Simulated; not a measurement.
Below: the electronic bands of Al wire along [110], 8 atoms a period.

Computed with an electronic-structure code: DFT PBE, plane waves, PAW; bands of a perfect wire; PAW set soft_1. Settings: cutoff 420 eV, 1×1×31 k-mesh, smearing width 0.05 eV, PAW set soft 1. The program's warnings: xc potential rough in thin density.

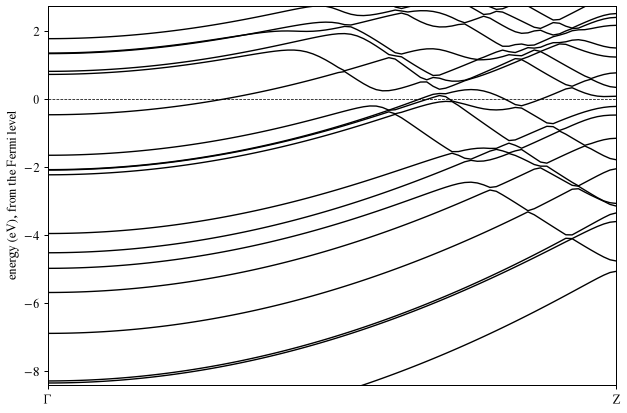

Electronic bands along the path.

Describe the result.

Of the bands kept, 3 cross the Fermi level on this path. An even count of 24 valence electrons could fill 12 bands, but bands overlap in energy here, so the system is a metal.

The electronic bands at the labelled points (eV, zero at the Fermi level):

```csv
point,band 9,band 10,band 11,band 12,band 13,band 14,band 15,band 16
Γ,-2.22,-2.08,-2.07,-1.65,-0.46,0.73,0.82,1.34
Z,-1.15,-0.47,-0.21,0.09,0.35,0.77,1.24,1.50
```

Run time: 6.6 s on 4 threads of Arm Neoverse V2, shared host (SCF, bands and DOS, PBE, Al, 8 atoms, k-mesh 1×1×31, cutoff 420 eV).

[Logs are printed without paths, hosts, clocks, repeated set-up lines and the standing remarks that a program may print on its own settings, such as how far it seeks lower states.]

[Hosts, paths, dates, database ids (printed as entryN), source tags and the programs' standing remarks are cut or masked in the printed files.]
